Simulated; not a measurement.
**HNOPSi (doublet): density, localisation and related maps**

```xyz
5

N    -2.2733    0.6731   -0.0770
O    -2.3376    0.9278   -2.3494
P    -3.0735   -0.1663   -1.3369
Si   -1.4802    1.8487   -1.1452
H    -2.3077    0.4812    0.9191
```

Geometry: PBE0-D3(BJ)/def2-SVP.

The calculation used isolated molecule in a Gaussian basis; Kohn-Sham density functional theory, functional PBE0.

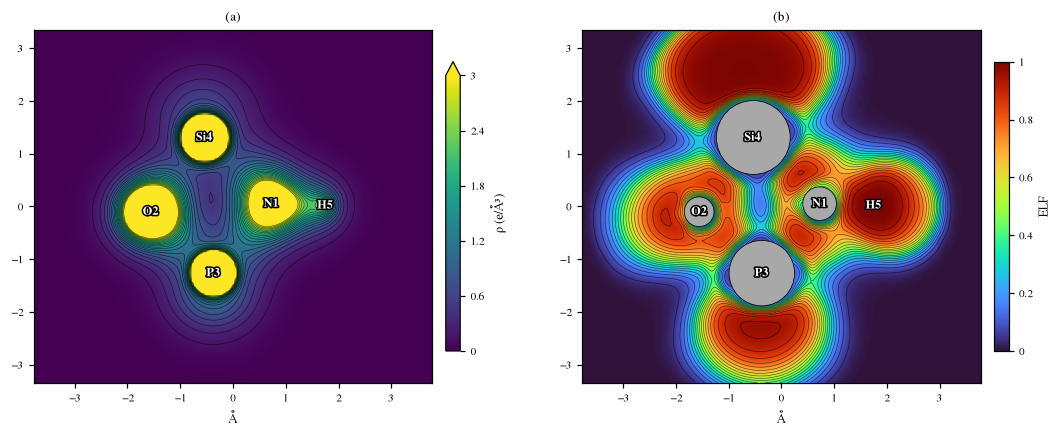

Figure 1. (a) electron density; (b) ELF on the molecular plane. Grey discs cover the atomic cores in the ELF map.

Q: Read the bonding off the picture.

A: Atoms in the plane: N, O, P, Si and H.
P–O (1.66 Å): ρ is about 1.3 e/Å³ halfway; the ELF peaks at about 0.85 between the atoms; a polar covalent bond.
P–N (1.71 Å): ρ at the midpoint is about 1.3 e/Å³; the ELF peaks at about 0.90 between the atoms, as expected for a polar covalent bond.
Si–O (1.74 Å): ρ is about 0.98 e/Å³ halfway; the ELF peaks at about 0.85 between the atoms (a polar covalent bond).
Si–N (1.78 Å): the density is about 0.98 e/Å³ at the midpoint; the ELF peaks at about 0.90 between the atoms: a polar covalent bond.
N–H (1.02 Å): ρ at the midpoint is about 2.9 e/Å³; the ELF climbs to about 1 towards the hydrogen, as it does in any bond to H; a covalent bond by its length.
The ELF also peaks beside P3, O2 and Si4, away from the bonds: non-bonding electrons, paired or unpaired.

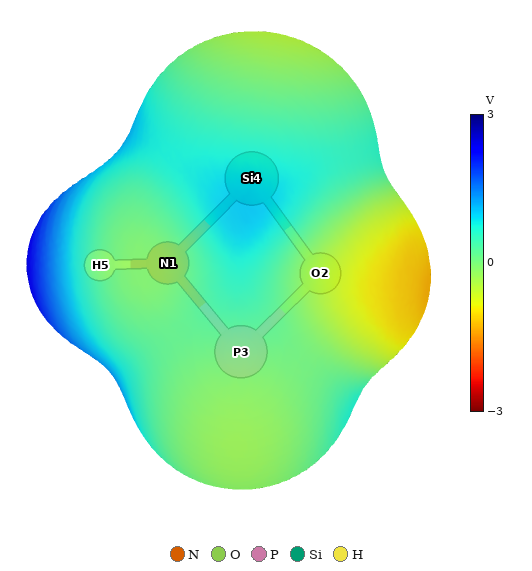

Figure 2. The molecular electrostatic potential painted on the density surface at 0.002 e/bohr³, seen at a tilt; red is negative and blue positive.

Q: Describe the electrostatic potential map.

A: The most negative region (about −1.3 V) lies over O2, the most positive (about +2.4 V) over H5. O2 is a likely acceptor of a hydrogen bond.

Q: How polar is the molecule by this calculation?

A: Its dipole moment is 2.26 D.

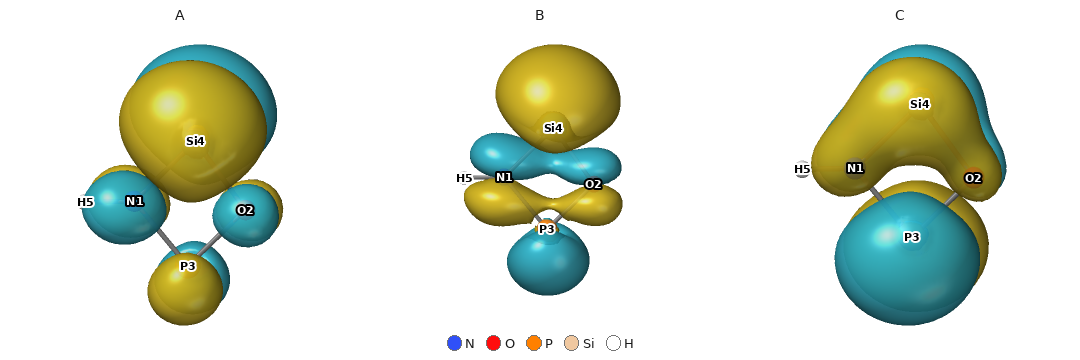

Figure 3. Three frontier orbitals at ±0.08 Å⁻³ᐟ² (yellow and cyan are the two phases), in no order.

Q: Which picture is the HOMO−1, the HOMO and the LUMO? All are α orbitals.

A: B is the HOMO−1 (α) (−7.29 eV). By Hirshfeld shares it lies mainly on Si4 (about 60 %), P3 (about 15 %), N1 (about 15 %) and O2 (about 10 %); it is symmetric in the molecular plane (an in-plane orbital: σ, lone-pair or in-plane π type). C is the HOMO (α) (−5.50 eV). By Hirshfeld shares it lies mainly on P3 (about 65 %), Si4 (about 20 %) and N1 (about 10 %); it changes sign across the molecular plane (π type); π-bonding across N1–Si4. A is the LUMO (α) (−1.64 eV). Its weight (Hirshfeld) is mainly on Si4 (about 70 %), N1 (about 10 %), P3 (about 10 %) and O2 (about 10 %); it changes sign across the molecular plane (π type); π-antibonding (a node) across N1–P3 and O2–P3.

Q: What is the gap between the highest occupied and lowest empty α orbitals?

A: 3.86 eV between the orbital energies.

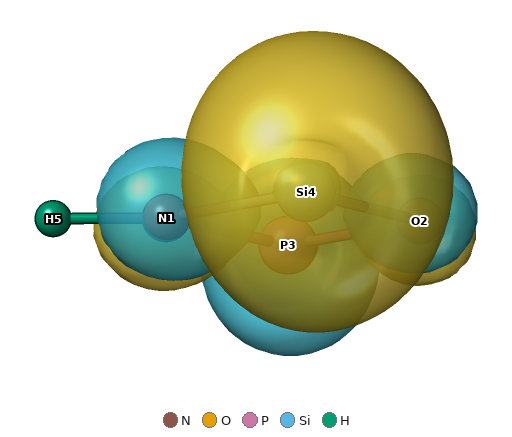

Figure 4. The HOMO (β) at ±0.15 Å⁻³ᐟ² (yellow and cyan are the two phases), seen from one side.

Q: Where does this orbital lie, and at what energy?

A: It lies mainly on Si4 (about 60 %), P3 (about 20 %), N1 (about 15 %) and O2 (about 10 %); it is symmetric in the molecular plane (an in-plane orbital: σ, lone-pair or in-plane π type). Its energy is −7.13 eV.

Time and hardware: the run behind this (5 atoms in its input) took 11 s of wall time on one thread of Arm Neoverse V2. Launch command: `dft run input.yaml --threads 1 --pin off --max-ram 2610MiB --events-out events.jsonl --progress --plain --runs-dir runs`. The host was shared, so the time is rough. The program was a development build.
